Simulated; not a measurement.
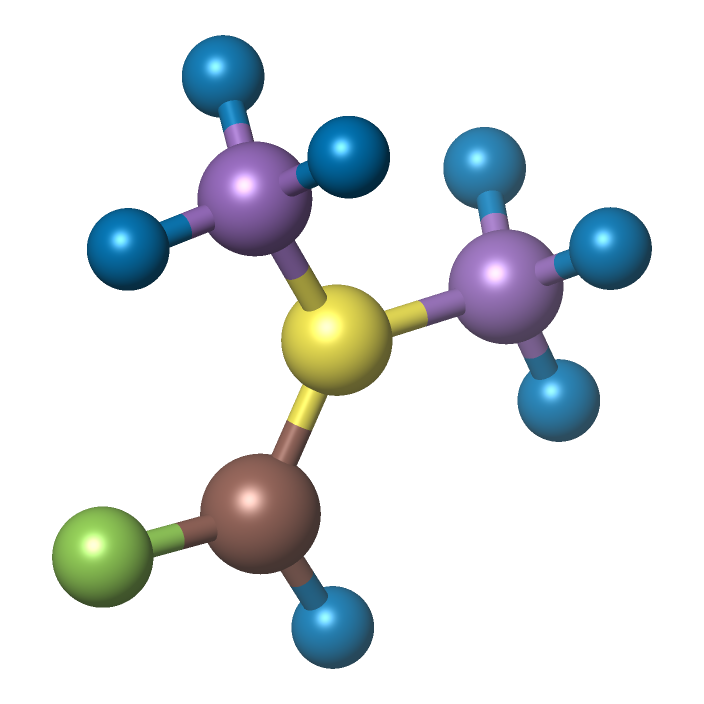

Rendered structure (ball-and-stick style). Every bond is drawn as one stick, whatever its order. Colours: boron brown, hydrogen blue, nitrogen yellow, carbon purple, fluorine green.

Computed geometry: PBE0-D4/def2-TZVP optimisation.

Identify the structure.

The molecule is C₂H₇BFN. The point group is Cs. Coordination: 1 B trigonal planar; 1 N trigonal planar; 2 C tetrahedral.

More results for the same structure follow; atom numbers are the same in all pictures, views and colours differ.

Electronic properties

Properties computed with RKS PBE0-D4/def2-TZVPP.

What does the calculation give?

- HOMO energy (Kohn–Sham orbital): −7.32 eV
- LUMO energy (Kohn–Sham orbital): 0.79 eV
- HOMO–LUMO gap: 8.11 eV
- dispersion correction: −16.1 kJ/mol

Dipole moment

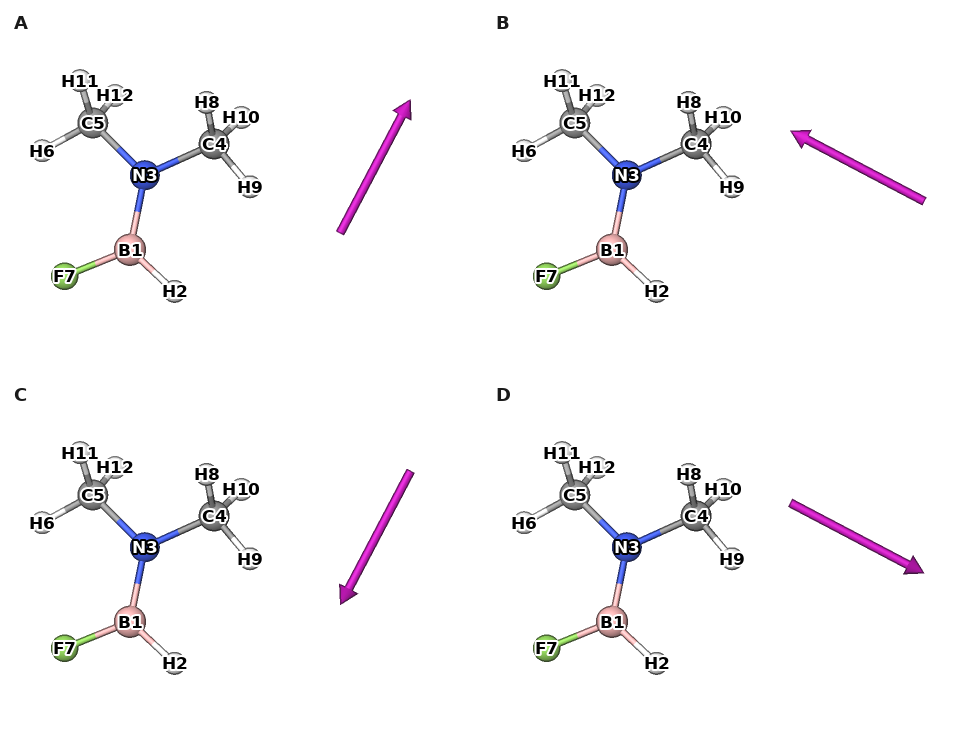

The same molecule four times, each with an arrow. Method: RKS PBE0-D4/def2-TZVP.

> Which arrow points along the dipole moment, from the negative to the positive end?

A. The dipole moment is 2.38 D; it points from the side of F7 to the side of H8, H10 (the outermost atoms at the two ends).

Thermal motion

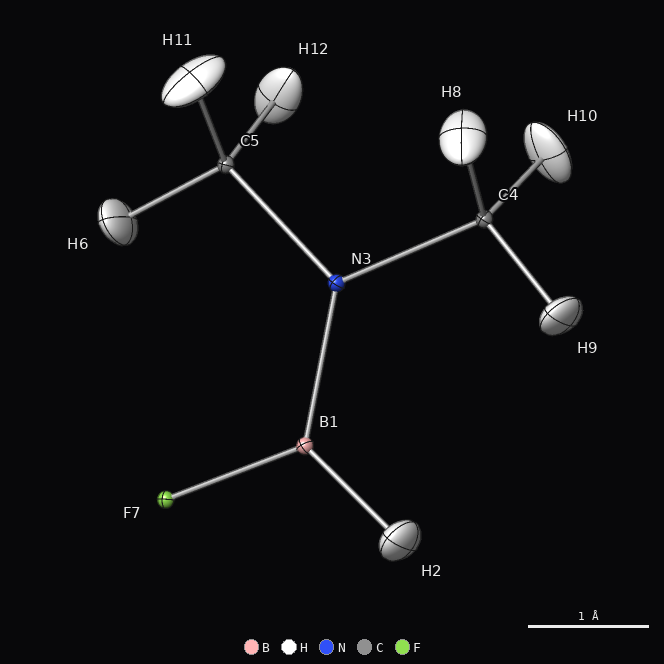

Displacement ellipsoids at the 50 % level, from the internal vibrations of the free molecule (harmonic, no overall translation or rotation; no half-axis is drawn under 0.075 Å). Vibrations computed with RKS PBE0-D4/def2-TZVP. Temperature: 100 K.

List U_eq and the three principal root-mean-square amplitudes for each kind of atom.

| atom | U_eq (Å²) | rms amplitudes (Å) |
| --- | --- | --- |
| B1 | 0.0018 | 0.033, 0.038, 0.054 |
| H2 | 0.0178 | 0.085, 0.127, 0.174 |
| N3 | 0.0018 | 0.030, 0.035, 0.057 |
| C4 | 0.0013 | 0.035, 0.035, 0.039 |
| C5 | 0.0014 | 0.026, 0.036, 0.048 |
| H6 | 0.0215 | 0.080, 0.132, 0.201 |
| F7 | 0.0012 | 0.026, 0.035, 0.041 |
| H8, H10 | 0.0204 | 0.079, 0.131, 0.195 |
| H9 | 0.0183 | 0.078, 0.129, 0.179 |
| H11, H12 | 0.0214 | 0.079, 0.124, 0.206 |

Wall times with 12 atoms in the input: PBE0-D4/def2-TZVPP, 2.5 s; PBE0-D4/def2-TZVP, 57 s; PBE0-D4/def2-TZVP vibrational analysis, 2.3 min. They ran on 4 threads of Arm Neoverse V1. Launch command: `dft run in.yaml --threads 4 --pin off --events-out ev --progress --plain --max-ram 9574MiB`. Each time covers all that its run computed. The hosts were shared, so the times are rough. The program was a development build.
